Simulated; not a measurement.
H16SO10: several calculations on one system

Part 1: Relaxation

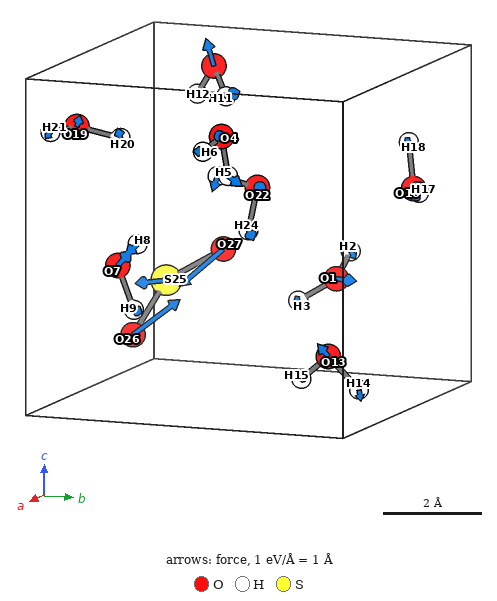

Starting geometry of an amorphous cell of composition H$_{16}$SO$_{10}$ with the computed forces as blue arrows. The picture is a ball-and-stick view of the cell of the calculation (origin shifted), seen slightly off an axis.

The cell holds 8 H2O + 1 SO2. The run prepares the start of a later molecular dynamics calculation, from a guessed geometry.

Theory: DFT PBE-D3(BJ), scalar-relativistic, plane waves, PAW.

Input
```yaml
accuracy: low
crystal:
  lattice:
    - [7.016289, 0.0, 0.0]
    - [0.0, 7.016289, 0.0]
    - [0.0, 0.0, 7.016289]
  atoms:
    - { symbol: O, position: [0.44096, 0.4591084, 0.8328735] }
    - { symbol: H, position: [0.3170005, 0.4540632, 0.8934133] }
    - { symbol: H, position: [0.4479165, 0.3413611, 0.7611542] }
    - { symbol: O, position: [0.2780675, 0.4353332, 0.395187] }
    - { symbol: H, position: [0.2233071, 0.4337435, 0.2684777] }
    - { symbol: H, position: [0.414226, 0.4314545, 0.372775] }
    - { symbol: O, position: [0.019215, 0.0037176, 0.9390037] }
    - { symbol: H, position: [0.0865603, 0.093094, 1.0198304] }
    - { symbol: H, position: [0.0294854, 0.0585784, 0.8127449] }
    - { symbol: O, position: [0.7759566, 0.2083159, 0.5046635] }
    - { symbol: H, position: [0.8684401, 0.2836855, 0.4352179] }
    - { symbol: H, position: [0.7151137, 0.1319163, 0.4071047] }
    - { symbol: O, position: [0.9891453, 0.6551296, 0.7080693] }
    - { symbol: H, position: [1.0096279, 0.7599381, 0.6205929] }
    - { symbol: H, position: [0.945158, 0.5522531, 0.6272113] }
    - { symbol: O, position: [0.5613252, 0.750984, 0.1409972] }
    - { symbol: H, position: [0.6822188, 0.8164765, 0.1533235] }
    - { symbol: H, position: [0.5257803, 0.7217116, 0.2711362] }
    - { symbol: O, position: [0.130215, 0.9196949, 0.3648203] }
    - { symbol: H, position: [0.1257496, 1.055299, 0.3393634] }
    - { symbol: H, position: [0.2651665, 0.8909724, 0.369245] }
    - { symbol: O, position: [0.8798963, 0.3873179, 0.1735261] }
    - { symbol: H, position: [0.9785439, 0.3017244, 0.2182351] }
    - { symbol: H, position: [0.862909, 0.3524048, 0.0410535] }
    - { symbol: S, position: [0.4047483, 0.9081242, 0.7850222] }
    - { symbol: O, position: [0.5563855, 0.8646392, 0.645692] }
    - { symbol: O, position: [0.4090286, 1.0899359, 0.8909649] }
basis:
  ecutwfc: 420.0
kpoints:
  mp_grid: { grid: [1, 1, 1] }
hamiltonian:
  xc: pbe
  dispersion: d3bj
scf:
  occupations: { method: fermi_dirac, width: 0.02 }
  lower_state_search: "off"
relax:
  f_tol: 0.3
  max_steps: 15
  adjacent_minimum: "off"
```

Command:
```bash
dft run input.yaml --threads 1 --pin off --max-ram 3072MiB --backend cpu --events-out ev --progress --plain --runs-dir out
```

What follows when this structure is relaxed?

It isn't relaxed: the largest force vector, on O26, is 1.30 eV/Å. The final displacements have little in common with the starting forces (cosine between the two patterns 0.22). After 12 accepted moves (13 points after the start) the energy has fallen by 3.067 eV per cell of the calculation. Largest force component: 0.87 eV/Å at the start, 0.2 eV/Å at the end. 1 step only repeated the SCF at the same geometry. The largest move is that of H24, 1.46 Å roughly along [0 1 1]. By element the largest moves are H 1.46 Å, O 1.16 Å, S 0.52 Å. The cell stays as it was. Among the contacts that change: O22–H23 0.969 → 0.997 Å, O10–H11 0.969 → 0.990 Å, S25–O26 1.477 → 1.464 Å, S25–O27 1.477 → 1.466 Å. Bond angles that change, for instance: O26–S25–O27 119.8° → 115.5°, H23–O22–H24 104.0° → 106.9°. The run took 16 s on 1 thread of Intel(R) Xeon(R) 6975P-C (Granite Rapids) (shared host), peak memory 0.46 GiB.

Limits of the set-up: the program's low-accuracy preset was used; the periodic images lie only 7.0 Å apart, so the values are limited by the cell's size.

Part 2: Dynamics

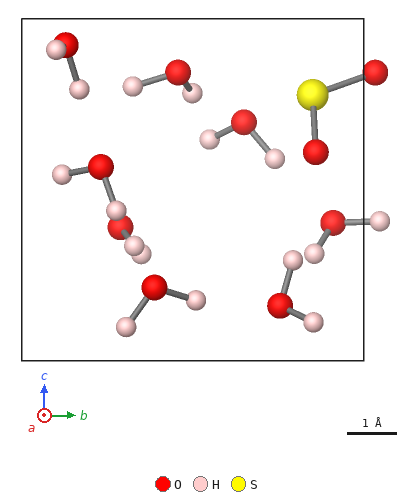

Starting frame of a dynamics run of a periodic cell with 8 H2O + 1 SO2 at 1.001 g/cm³. A ball-and-stick model of the simulation cell, seen along the a axis.

Computed with DFT PBE-D3(BJ), scalar-relativistic, plane waves, PAW.

Input file:
```yaml
accuracy: low
crystal:
  lattice:
    - [7.016289, 0.0, 0.0]
    - [0.0, 7.016289, 0.0]
    - [0.0, 0.0, 7.016289]
  atoms:
    - { symbol: O, position: [0.3858011, 0.45652388, 0.84300811] }
    - { symbol: H, position: [0.26649479, 0.49844865, 0.78269051] }
    - { symbol: H, position: [0.40161093, 0.324425, 0.80215607] }
    - { symbol: O, position: [0.23603831, 0.28825632, 0.39064266] }
    - { symbol: H, position: [0.1351646, 0.34916149, 0.31225125] }
    - { symbol: H, position: [0.3569413, 0.3285003, 0.33624123] }
    - { symbol: O, position: [-0.06090844, 0.12820331, 0.92302595] }
    - { symbol: H, position: [0.07435614, 0.10030373, 0.90950083] }
    - { symbol: H, position: [-0.10177226, 0.1680372, 0.79385783] }
    - { symbol: O, position: [0.78777043, 0.23119504, 0.56680773] }
    - { symbol: H, position: [0.82683954, 0.27614208, 0.43893822] }
    - { symbol: H, position: [0.71122013, 0.11766767, 0.54447866] }
    - { symbol: O, position: [1.05564835, 0.64927926, 0.69745774] }
    - { symbol: H, position: [1.07257874, 0.73960813, 0.59073855] }
    - { symbol: H, position: [0.97417229, 0.54901855, 0.64730887] }
    - { symbol: O, position: [0.72522032, 0.75507101, 0.16106576] }
    - { symbol: H, position: [0.81255438, 0.85256099, 0.11253047] }
    - { symbol: H, position: [0.70610346, 0.79257839, 0.29388042] }
    - { symbol: O, position: [0.13217884, 0.91024329, 0.40336341] }
    - { symbol: H, position: [0.17060327, 1.04662191, 0.40818389] }
    - { symbol: H, position: [0.22117914, 0.85487053, 0.31310902] }
    - { symbol: O, position: [0.90360165, 0.38751331, 0.21441946] }
    - { symbol: H, position: [0.90560214, 0.3048898, 0.09891243] }
    - { symbol: H, position: [0.84298254, 0.50902542, 0.17691873] }
    - { symbol: S, position: [0.45086329, 0.85023282, 0.77743494] }
    - { symbol: O, position: [0.57518724, 0.8593872, 0.61005112] }
    - { symbol: O, position: [0.37411465, 1.03321189, 0.84272483] }
basis:
  ecutwfc: 420.0
kpoints:
  mp_grid: { grid: [1, 1, 1] }
hamiltonian:
  xc: pbe
  dispersion: d3bj
scf:
  occupations: { method: fermi_dirac, width: 0.02 }
  lower_state_search: "off"
md:
  timestep: 0.5
  n_steps: 300
  ensemble: nvt_langevin
  temperature: 350.0
  initial_velocities: maxwell_boltzmann
  seed: 509764
  friction: 0.02
```

Launched with:
```bash
dft run input.yaml --threads 1 --pin off --max-ram 3072MiB --backend cpu --events-out ev --progress --plain --runs-dir out
```

### What does the trajectory do?

Over the second half the temperature averages 298 K (spread ±42 K). The potential energy still changes at the end, so equilibrium isn't shown. The potential energy in the second half lies on average 36.4 meV per atom above the first frame. In the second half of the run the atoms are, in the root-mean-square, this far from where they began (common drift taken out): H 0.41 Å, S 0.34 Å, O 0.31 Å. The heavy atoms stay within a fraction of a molecule's size of their starting places; so short a run doesn't tell a liquid from a solid.

Along the run (each row but the first and the last is the mean over the interval that it begins):

```csv
time (fs),potential energy (meV/atom),T (K)
0.0,0.0,337
18.5,32.2,239
37.0,33.4,272
55.5,31.9,283
74.0,31.9,247
92.5,32.5,299
111.0,34.7,335
129.5,44.5,308
148.0,52.3,288
```

The paths of the atoms:

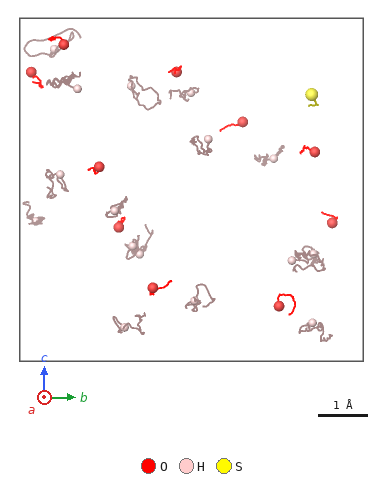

Limits of the set-up: the program's low-accuracy preset was used; the periodic images lie only 7.0 Å apart, so the values are limited by the cell's size.

Cost: 4.8 min on 1 thread of Intel(R) Xeon(R) 6975P-C (Granite Rapids), on a shared host, peak memory 0.47 GiB.

Part 3: Dynamics

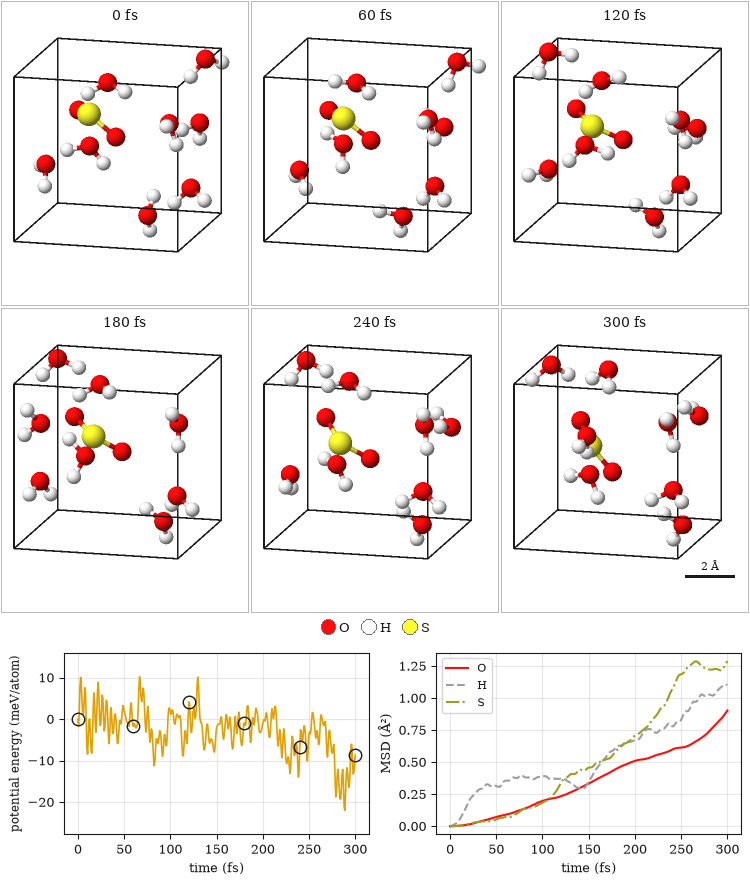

First-principles dynamics of a periodic cell with 8 H2O + 1 SO2 at 1.001 g/cm³, 300 fs long. It starts from the last geometry of an earlier run, with fresh velocities. Frames and the history of the run. Style: ball-and-stick. Shown: the simulation cell, from a free direction. Atoms that leave the cell re-enter on the other side.

These are results of an electronic-structure code, DFT PBE-D3(BJ), scalar-relativistic, plane waves, PAW, not measurements. Settings: plane-wave cutoff 420 eV; k-point mesh 1 × 1 × 1; Fermi-Dirac smearing 0.02 eV; low-accuracy preset; constant energy (NVE); velocities drawn for 350 K; time step 0.75 fs.

### What do the frames and curves show?

Over the second half the temperature averages 391 K (spread ±43 K). The potential energy still changes at the end, so equilibrium isn't shown. The potential energy in the second half lies on average 4.9 meV per atom below the first frame. Root-mean-square distances from the starting positions over the second half, with the common drift of all atoms taken out: S 0.95 Å, H 0.88 Å, O 0.75 Å. The heavy atoms stay within a fraction of a molecule's size of their starting places; so short a run doesn't tell a liquid from a solid. The total energy stays between −0.13 and 0.66 meV per atom of its start. A straight-line fit has a slope that amounts to +0.024 meV per atom over 300 fs (under 0.1 % of the mean kinetic energy), and the ripple about it is 2.7 % of the kinetic energy's fluctuation. With a drift under 2 % and a ripple under 7 %, the integration is accurate.

Limits of the set-up: the program's low-accuracy preset was used; the periodic images lie only 7.0 Å apart, so the values are limited by the cell's size.

The run took 6.3 min on 1 thread of Intel(R) Xeon(R) 6975P-C (Granite Rapids), with other jobs on the host, peak memory 0.47 GiB.
